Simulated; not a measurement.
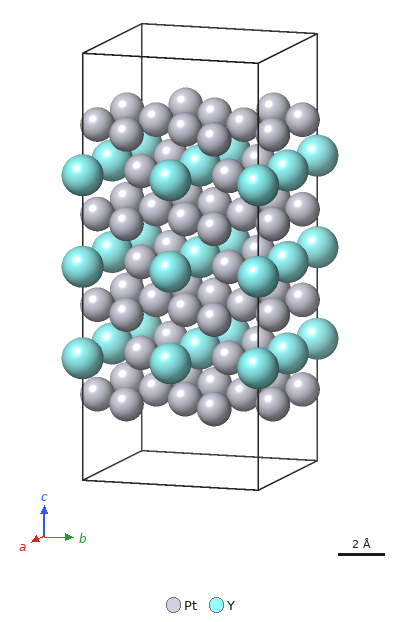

Figure 1. The structure (spheres-only view of the 2 × 2 repeat of the cell, with the vacuum cut short, seen slightly off an axis). An atom can appear more than once, as a periodic image.

# Band-structure calculation, with input and output: Y$_{3}$Pt$_{11}$ (part 1 of 2)

The run: band-structure calculation of Y$_{3}$Pt$_{11}$ (slab, 14 atoms in the cell). Method and program: DFT PBEsol, spin-orbit coupling, plane waves, PAW.

It belongs to a series of runs on one base structure; here: bands of the relaxed slab with spin-orbit coupling.

Log
```
scf.n_extra_bands = 68 over 231 filled bands (N_el = 231.0): the run solves 299 bands
Engine: dft, x86_64-unknown-linux-gnu
Pseudopotentials: kind: paw_fr
Pseudopotential: Pt, paw_fr, valence charge 18, recommended cutoff 420 eV (normal), Pt.paw#standard-fr
Pseudopotential: Y, paw_fr, valence charge 11, recommended cutoff 420 eV (normal), Y.paw#standard-fr
Functional definition: PBEsol
  exchange = pbesol_x
  correlation = pbesol_c
non-collinear run that drives no moment, with spin-orbit: no starting moment large enough to seed its density (crystal.atoms[].spin), no starting occupations that ask for one, no magnetisation constraint and no magnetic field, so the semilocal B_xc is pinned to zero
Crystal: 14 atoms, lattice volume = 448.530 Å³
Basis set: ecut = 420 eV, 8803 PW (Γ), exchange–correlation on 60×60×384 points (8 copies of the dense FFT grid, shifted against one another)
Bands: 299, of which v1, the nominal top of the filled ones, is band 231 counted from 1 (230 counted from 0)
Symmetry: 8 space group operations + 8 with time reversal
k-points: 15 of 81
Projection manifold: j_resolved (fully-relativistic pseudo-atomic orbitals)
Non-local potential: Pt, projectors of the file, l = 0: 3, l = 1: 4, l = 2: 4, l = 3: 2
Non-local potential: Y, projectors of the file, l = 0: 3, l = 1: 4, l = 2: 4, l = 3: 2
PAW form: soft (Blöchl's): semilocal exchange-correlation on the pseudo side does not see the compensation charge
PAW frozen core: Pt, regenerated for the run's functional, and the local potential with it (the file was generated under x = pbe(κ = 0.804, μ = 0.2195149727645171), c = pbe(β = 0.06672455060314922))
PAW frozen core: Y, regenerated for the run's functional, and the local potential with it (the file was generated under x = pbe(κ = 0.804, μ = 0.2195149727645171), c = pbe(β = 0.06672455060314922))
PAW one-centre angular grid: Pt, 590 points (default); XC on 64 Gauss nodes
PAW one-centre angular grid: Y, 590 points (default); XC on 64 Gauss nodes
Initial density: superposition of atomic densities (neutral atoms: chi_scale 0, normalization atom)
Initial wavefunctions: pseudopotential atomic-orbital guess
Functional: x = pbesol(κ = 0.804, μ = 0.12345679012345678), c = pbesol(β = 0.046)
SCF iter   1: F=—  HF=-147999.750864 eV  |F-HF|=—  |Δ(HF+E_count)|=         —  Δρ=8.08e-2  dr2=5.56e1  dr2_m=0.00e0 (ungated)  ethr=3.10e-3  |M|=0.00e0 ∫|m|=0.00e0 μB  |m|>n=0.0e0 m-floor=0.0e0 τ_xc=0.0e0  β_m=1.00  p=0.000 e·Å  D=7.38e-12 V/Å  ΔV_dip=-0.00 eV  dr2_dipole=2.55e-4  V_vac-E_F(+/−)=5.96/5.96 eV  ⟨swp⟩=7.5  Hψ=22558  notcnv=0  defer=461
efield: sawtooth ramp at fractional position 0.9800 (placed from the atoms, in the widest stretch of the axis that holds none; the zero of the levels goes with the place), width 0.0400; the density the first Hamiltonian is built on has a dipole p = 0.000 e·Å; the dipole correction subtracts the counter field D = 7.38e-12 V/Å, which shifts the + side's vacuum level by -0.00 eV against the − side's; the planar-averaged density in the ramp window peaks in size at 1.1e-6 e/Å³
preconditioner: auto → LDOS  [metal: Δε(μ)=0.016 eV  Ē_g=10.225 eV  σ=0.100 eV  W_gap=0.09  n_scr=124 (ndim 8)  ℏωp=20.5 eV  f_vac=0.440  D(μ)=12.59/eV (n_scr^D=98)  β→1.0]
spin=Noncollinear: LDOS preconditioning applied to the charge; magnetization (m_x, m_y, m_z) channels mix plain (no charge-response kernel on spin).
SCF iter   2: F=—  HF=-148004.319082 eV  |F-HF|=—  |Δ(HF+E_count)|=    4.57e0  Δρ=9.24e-2  dr2=7.46e1  dr2_m=0.00e0 (ungated)  ethr=3.10e-3  |M|=0.00e0 ∫|m|=0.00e0 μB  |m|>n=0.0e0 m-floor=0.0e0 τ_xc=0.0e0  β_m=0.59  p=0.001 e·Å  D=4.00e-4 V/Å  ΔV_dip=-0.01 eV  dr2_dipole=6.16e-4  V_vac-E_F(+/−)=4.86/4.87 eV  ⟨swp⟩=3.3  Hψ=10578  notcnv=0  defer=887
SCF iter   3: F=—  HF=-147990.437645 eV  |F-HF|=—  |Δ(HF+E_count)|=    1.39e1  Δρ=1.81e-2  dr2=2.53e0  dr2_m=0.00e0 (ungated)  ethr=3.10e-3  |M|=0.00e0 ∫|m|=0.00e0 μB  |m|>n=0.0e0 m-floor=0.0e0 τ_xc=0.0e0  β_m=0.73  p=-0.001 e·Å  D=-3.67e-4 V/Å  ΔV_dip=0.01 eV  dr2_dipole=1.63e-3  V_vac-E_F(+/−)=5.57/5.56 eV  ⟨swp⟩=2.9  Hψ=8367  notcnv=0  defer=911
SCF iter   4: F=—  HF=-147989.900056 eV  |F-HF|=—  |Δ(HF+E_count)|=   5.38e-1  Δρ=2.88e-3  dr2=3.25e-2  dr2_m=0.00e0 (ungated)  ethr=1.10e-3  |M|=0.00e0 ∫|m|=0.00e0 μB  |m|>n=0.0e0 m-floor=0.0e0 τ_xc=0.0e0  β_m=0.74  p=0.000 e·Å  D=9.61e-5 V/Å  ΔV_dip=-0.00 eV  dr2_dipole=2.12e-5  V_vac-E_F(+/−)=5.37/5.37 eV  ⟨swp⟩=2.4  Hψ=6982  notcnv=0  defer=907
SCF iter   5: F=—  HF=-147989.896738 eV  |F-HF|=—  |Δ(HF+E_count)|=   3.32e-3  Δρ=7.53e-4  dr2=5.73e-3  dr2_m=0.00e0 (ungated)  ethr=1.41e-5  |M|=0.00e0 ∫|m|=0.00e0 μB  |m|>n=0.0e0 m-floor=0.0e0 τ_xc=0.0e0  β_m=0.65  p=-0.001 e·Å  D=-2.21e-4 V/Å  ΔV_dip=0.01 eV  dr2_dipole=5.22e-6  V_vac-E_F(+/−)=5.35/5.35 eV  ⟨swp⟩=2.7  Hψ=7719  notcnv=0  defer=905
SCF iter   6: F=—  HF=-147989.895852 eV  |F-HF|=—  |Δ(HF+E_count)|=   8.86e-4  Δρ=3.60e-4  dr2=8.29e-4  dr2_m=0.00e0 (ungated)  ethr=2.48e-6  |M|=0.00e0 ∫|m|=0.00e0 μB  |m|>n=0.0e0 m-floor=0.0e0 τ_xc=0.0e0  β_m=0.63  p=0.000 e·Å  D=8.41e-5 V/Å  ΔV_dip=-0.00 eV  dr2_dipole=9.32e-7  V_vac-E_F(+/−)=5.33/5.33 eV  ⟨swp⟩=2.5  Hψ=6453  notcnv=0  defer=905
SCF iter   7: F=—  HF=-147989.895860 eV  |F-HF|=—  |Δ(HF+E_count)|=   8.38e-6  Δρ=1.40e-4  dr2=3.27e-4  dr2_m=0.00e0 (ungated)  ethr=3.59e-7  |M|=0.00e0 ∫|m|=0.00e0 μB  |m|>n=0.0e0 m-floor=0.0e0 τ_xc=0.0e0  β_m=0.56  p=-0.000 e·Å  D=-2.91e-5 V/Å  ΔV_dip=0.00 eV  dr2_dipole=8.92e-8  V_vac-E_F(+/−)=5.32/5.32 eV  ⟨swp⟩=2.3  Hψ=5712  notcnv=0  defer=905
SCF iter   8: F=—  HF=-147989.895851 eV  |F-HF|=—  |Δ(HF+E_count)|=   9.40e-6  Δρ=5.60e-5  dr2=2.43e-5  dr2_m=0.00e0 (ungated)  ethr=1.41e-7  |M|=0.00e0 ∫|m|=0.00e0 μB  |m|>n=0.0e0 m-floor=0.0e0 τ_xc=0.0e0  β_m=0.60  p=-0.000 e·Å  D=-5.71e-6 V/Å  ΔV_dip=0.00 eV  dr2_dipole=2.50e-9  V_vac-E_F(+/−)=5.32/5.32 eV  ⟨swp⟩=2.1  Hψ=5342  notcnv=0  defer=905
SCF iter   9: F=—  HF=-147989.897260 eV  |F-HF|=—  |Δ(HF+E_count)|=   1.41e-3  Δρ=2.33e-5  dr2=7.84e-6  dr2_m=0.00e0 (ungated)  ethr=1.05e-8  |M|=0.00e0 ∫|m|=0.00e0 μB  |m|>n=0.0e0 m-floor=0.0e0 τ_xc=0.0e0  β_m=0.55  p=0.000 e·Å  D=4.38e-6 V/Å  ΔV_dip=-0.00 eV  dr2_dipole=6.59e-9  V_vac-E_F(+/−)=5.32/5.32 eV  ⟨swp⟩=2.2  Hψ=6091  notcnv=0  defer=905
SCF iter  10: F=—  HF=-147989.897263 eV  |F-HF|=—  |Δ(HF+E_count)|=   2.94e-6  Δρ=1.02e-5  dr2=1.10e-6  dr2_m=0.00e0 (ungated)  ethr=3.39e-9  |M|=0.00e0 ∫|m|=0.00e0 μB  |m|>n=0.0e0 m-floor=0.0e0 τ_xc=0.0e0  β_m=0.62  p=-0.000 e·Å  D=-3.63e-6 V/Å  ΔV_dip=0.00 eV  dr2_dipole=5.05e-10  V_vac-E_F(+/−)=5.32/5.32 eV  ⟨swp⟩=2.0  Hψ=5072  notcnv=0  defer=905
SCF iter  11: F=—  HF=-147989.897264 eV  |F-HF|=—  |Δ(HF+E_count)|=   1.21e-6  Δρ=3.83e-6  dr2=1.25e-7  dr2_m=0.00e0 (ungated)  ethr=4.75e-10  |M|=0.00e0 ∫|m|=0.00e0 μB  |m|>n=0.0e0 m-floor=0.0e0 τ_xc=0.0e0  β_m=0.61  p=0.000 e·Å  D=3.65e-6 V/Å  ΔV_dip=-0.00 eV  dr2_dipole=1.70e-9  V_vac-E_F(+/−)=5.32/5.32 eV  ⟨swp⟩=2.1  Hψ=5459  notcnv=0  defer=905
SCF iter  12: F=-147989.897264 eV  HF=-147989.897264 eV  |F-HF|=1.95e-8  |Δ(HF+E_count)|=   2.51e-7  Δρ=1.55e-6  dr2=3.22e-8  dr2_m=0.00e0 (ungated)  ethr=4.33e-11  |M|=0.00e0 ∫|m|=0.00e0 μB  |m|>n=0.0e0 m-floor=0.0e0 τ_xc=0.0e0  p=-0.000 e·Å  D=-2.47e-6 V/Å  ΔV_dip=0.00 eV  dr2_dipole=6.23e-10  V_vac-E_F(+/−)=5.32/5.32 eV  ⟨swp⟩=22.7  Hψ=40556  notcnv=0
SCF 1 converged in 12 iterations: F = -147989.897264 eV  dr2 = 3.22e-8
  greatest PAW one-centre occupation: 1.000 electrons in one spin orbital (limit 2), on the Pt atom at site 11 (counted from 0), in its partial waves of l = 0
```

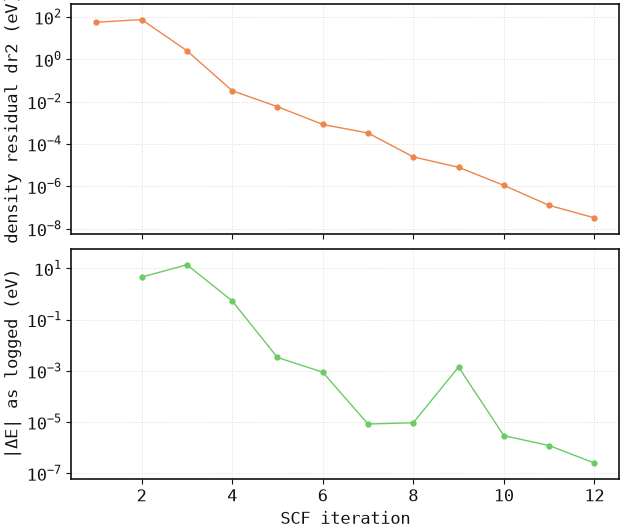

Figure 2. Convergence of the self-consistent field: density residual dr2 and size of the energy change against the SCF iteration. The residual falls almost steadily, with no more than small rises.

```
NSCF: frozen V_eff on 37 k-points
efield: sawtooth ramp at fractional position 0.9800 (kept from the solve that this one continues, or follows in the run), width 0.0400; the density the first Hamiltonian is built on has a dipole p = -0.000 e·Å; the dipole correction subtracts the counter field D = -2.47e-6 V/Å, which shifts the + side's vacuum level by +0.00 eV against the − side's; the planar-averaged density in the ramp window peaks in size at 1.1e-6 e/Å³
WARN: The output density's exchange-correlation potential varies sharply where the density is thin. Do not read a vacuum level from v_tot or v_xc, or from such a field of the output density. On a cell that repeats whose density bears no net charge and no dipole along the vacuum's axis use v_es (v_loc + v_h of the components); under efield.dipole_correction with no amplitude use v_es + v_field, which holds any external_charges[].barrier, or the levels of the report's work_function block, which leave it out; under a non-zero efield.amplitude the vacuum is tilted and has no level; on a cell that repeats and bears such a dipole with no correction it is tilted too, and efield.dipole_correction with no amplitude gives each side of its ramp a level where efield: is served; in a cell that repeats whose density bears a net charge (total_charge, or a fill off its count) it is curved and has none; of a slab under crystal.periodic whose density bears no net charge use v_es, which has a level on each side, short of where the two are joined; of another it falls or rises all the way out and has none; of a slab beside external_charges read slab_vacuum_level instead, which it has where they leave it neutral. The grid or the basis barely resolves most such structure, and the values can differ between equally converged runs; as a rule a tighter scf.convergence.dr2_threshold does not remove it. Where the density itself ripples (under the LDA too) a higher basis.ecutwfc lessens it. The files hold the spikes' plane waves up to the density's cutoff. Files: v_tot_of_output_density and the like, and their columns of v_z.tsv (output.write_potential); v_xc_of_output_density and the like, and their columns of v_comp_z.tsv (output.write_potential_components). Measured: with its Gaussian average of σ = 0.25 Å subtracted twice, the exchange-correlation potential is over 0.1 eV at 99 of the grid points where the equally averaged density (valence and model cores) is under 1e-3 e/Å³, and 0.322 eV at the most among them, at an averaged density of 7.2e-9 e/Å³. The input density's (outcome.potential() and, of a run that writes arrays, v_tot and v_xc) is over 0.1 eV, so measured, at 48 points of its own thin density, 0.185 eV at the most. See output.write_potential in the manual, Limitations
SCF converged after 12 iterations
Magnetization: |M| = 0.0000 μB,  M = (+0.0000, +0.0000, +0.0000) μB
Absolute magnetization: 0.0000 μB (∫|m|)
  site 0: m = (+0.0000, +0.0000, +0.0000) μB, |m| = 0.0000 μB  (R = 1.16 Å)
  site 1: m = (+0.0000, +0.0000, +0.0000) μB, |m| = 0.0000 μB  (R = 1.16 Å)
  site 2: m = (+0.0000, +0.0000, +0.0000) μB, |m| = 0.0000 μB  (R = 1.16 Å)
  site 3: m = (+0.0000, +0.0000, +0.0000) μB, |m| = 0.0000 μB  (R = 1.16 Å)
  site 4: m = (+0.0000, +0.0000, +0.0000) μB, |m| = 0.0000 μB  (R = 1.18 Å)
  site 5: m = (+0.0000, +0.0000, +0.0000) μB, |m| = 0.0000 μB  (R = 1.18 Å)
  site 6: m = (+0.0000, +0.0000, +0.0000) μB, |m| = 0.0000 μB  (R = 1.18 Å)
  site 7: m = (+0.0000, +0.0000, +0.0000) μB, |m| = 0.0000 μB  (R = 1.18 Å)
  site 8: m = (+0.0000, +0.0000, +0.0000) μB, |m| = 0.0000 μB  (R = 1.18 Å)
  site 9: m = (+0.0000, +0.0000, +0.0000) μB, |m| = 0.0000 μB  (R = 1.18 Å)
  site 10: m = (+0.0000, +0.0000, +0.0000) μB, |m| = 0.0000 μB  (R = 1.16 Å)
  site 11: m = (+0.0000, +0.0000, +0.0000) μB, |m| = 0.0000 μB  (R = 1.16 Å)
  site 12: m = (+0.0000, +0.0000, +0.0000) μB, |m| = 0.0000 μB  (R = 1.16 Å)
  site 13: m = (+0.0000, +0.0000, +0.0000) μB, |m| = 0.0000 μB  (R = 1.16 Å)
Free energy (F): -147989.897264 eV
Harris-Foulkes:  -147989.897264 eV  (|F-HF|=1.95e-8)
Internal energy: -147989.839401 eV  (E = F + TS)
E sigma→0 (E₀):  -147989.868333 eV
Entropy (-TS):   -0.057864 eV (-4.133 meV/atom)
Fermi energy:    7.929104 eV
Dipole field:    D = 0.000020 V/Å  (p = 0.000049 e·Å, saw-weighted, corrected)
Work function:   Φ+ = 5.3220 eV   Φ− = 5.3226 eV
Levels:          The Fermi level and band energies are counted from a zero that moves with the ramp; work functions are not
--- Per-component energies (eV) ---
  E_band       = -4823.916740
  E_kinetic    = 7950.572837
  E_local      = -323117.352081  (includes V_loc(G=0)·N_el)
  E_nonlocal   = 2259.299010
  E_hartree    = 157666.895971
  E_xc         = -3385.963697
  E_vxc        = -3930.581849  (∫ρ·V_xc dr)
  E_paw        = -111087.936151  (= ΣΔE_a)
  E_vpaw       = -3319.680195  (= ΣTr[D̂ρ^β])
  E_aug_tail   = 0.001871  (compensation charges beyond the density's cutoff)
  E_efield     = 0.000000  (sawtooth field / dipole correction)
  E_vefield    = 0.000000  (∫n·V_field dr)
  E_ewald      = 121720.979886
  E_core_change = 3.662953  (= ΣΔE_core)
  E_smearing   = -0.057864  (= −TS)
  E_closure    = 0.000000  (closes the sum)
  Σ components = -147989.897264   (vs F -147989.897264, Δ=0.00e0)
--- Forces (eV/Å), atoms counted from 1 ---
  atom   1  Pt    -0.00000000     0.00000000    -0.01095662
  atom   2  Pt    -0.00000000     0.00000000    -0.01095662
  atom   3  Y      0.00000000     0.00000000     0.04209092
  atom   4  Pt     0.00000000     0.00000000    -0.03809948
  atom   5  Pt     0.00000000     0.00000000    -0.01077182
  atom   6  Pt     0.00000000     0.00000000    -0.01077182
  atom   7  Y     -0.00000000     0.00000000    -0.00003239
  atom   8  Pt    -0.00000000     0.00000000    -0.00000357
  atom   9  Pt     0.00000000     0.00000000     0.01079593
  atom  10  Pt     0.00000000     0.00000000     0.01079593
  atom  11  Y     -0.00000000     0.00000000    -0.04206937
  atom  12  Pt    -0.00000000     0.00000000     0.03810692
  atom  13  Pt     0.00000000     0.00000000     0.01092461
  atom  14  Pt    -0.00000000     0.00000000     0.01092461
  max |Σ_I F_I| component: 2.28e-5 eV/Å
--- Band table (eV; the first three rows and the last of 15) ---
  k-point 0: bands = ["-90.1535", "-90.1535", "-90.1531", "-90.1531", "-90.1501", "-90.1501", "-90.1247", "-90.1247", "-90.1229", "-90.1229", ... 89 levels left out ..., "-14.2249", "-13.0208", "-13.0208", "-12.9317", "-12.9317", "-12.8505", "-12.8505", "-12.8305", "-12.8305", "-12.8004", "-12.8004", "-12.7996", "-12.7996", "-0.4307", "-0.4307", "0.2753", "0.2753", "1.3316", "1.3316", "1.8691", "1.8691", "2.0151", "2.0151", "2.0218", "2.0218", "2.2338", "2.2338", "2.3561", "2.3561",
      "2.4607", "2.4607", "2.4666", "2.4666", "2.5175", "2.5175", "2.5389", "2.5389", "2.6841", "2.6841", "2.7101", "2.7101", "2.7472", "2.7472", "2.8994", "2.8994", "2.9815", "2.9815", "2.9881", "2.9881", "3.3088", "3.3088", "3.3381", "3.3381", "3.4336", "3.4336", "3.5031", "3.5031", "3.6303", "3.6303", "3.6382", "3.6382", "4.2408", "4.2408", "4.5689", "4.5689", "4.6488", "4.6488", "4.8475", "4.8475",
      "4.9033", "4.9033", "4.9218", "4.9218", "5.0126", "5.0126", "5.4948", "5.4948", "5.5305", "5.5305", "5.5687", "5.5687", "5.6734", "5.6734", "5.7807", "5.7807", "5.8153", "5.8153", "6.2954", "6.2954", "6.3183", "6.3183", "6.3389", "6.3389", "6.4631", "6.4631", "6.6795", "6.6795", "6.6970", "6.6970", "6.7879", "6.7879", "6.9320", "6.9320", "6.9793", "6.9793", "7.0024", "7.0024", "7.0064", "7.0064",
      "7.0491", "7.0491", "7.2497", "7.2497", "7.5890", "7.5890", "7.6029", "7.6029", "7.7292", "7.7292", "7.7874", "7.7874", "7.8481", "7.8481", "7.8686", "7.8686", "8.1292", "8.1292", "8.2652", "8.2652", "8.2792", "8.2792", "8.7822", "8.7822", "8.8143", "8.8143", "9.4320", "9.4320", "10.3092", "10.3092", "10.3607", "10.3607", "10.5030", "10.5030", "10.5356", "10.5356", "10.9884", "10.9884", "11.3710", "11.3710",
      "11.4605", "11.4605", "11.5396", "11.5396", "11.8589", "11.8589", "11.9762", "11.9762", "12.0312", "12.0312", "12.1235", "12.1235", "12.5115", "12.5115", "12.5423", "12.5423", "12.7840", "12.7840", "13.2797", "13.2797", "13.7037", "13.7037", "14.0093", "14.0093", "14.4553", "14.4553", "14.6134", "14.6134", "14.6237", "14.6237", "14.6341", "14.6341", "14.7023", "14.7023", "14.8396", "14.8396", "14.9241", "14.9241", "15.3660", "15.3660",
      "15.4782", "15.4782", "15.9136", "15.9136", "16.1617", "16.1617", "16.6329", "16.6329", "17.2038", "17.2038", "17.6477"]
```

Cost: the PBEsol single point with spin-orbit coupling behind this (14 atoms in its input) needed 16 min of wall time on 4 threads of Intel Xeon Platinum 8259CL (Skylake/Cascade Lake), with a peak memory of 8.2 GiB. Launch command: `dft run input.yaml --threads 4 --pin off --max-ram 10240MiB --backend cpu --events-out ev --progress --plain --runs-dir out`. The host was shared, so the time is rough. The program was a development build.
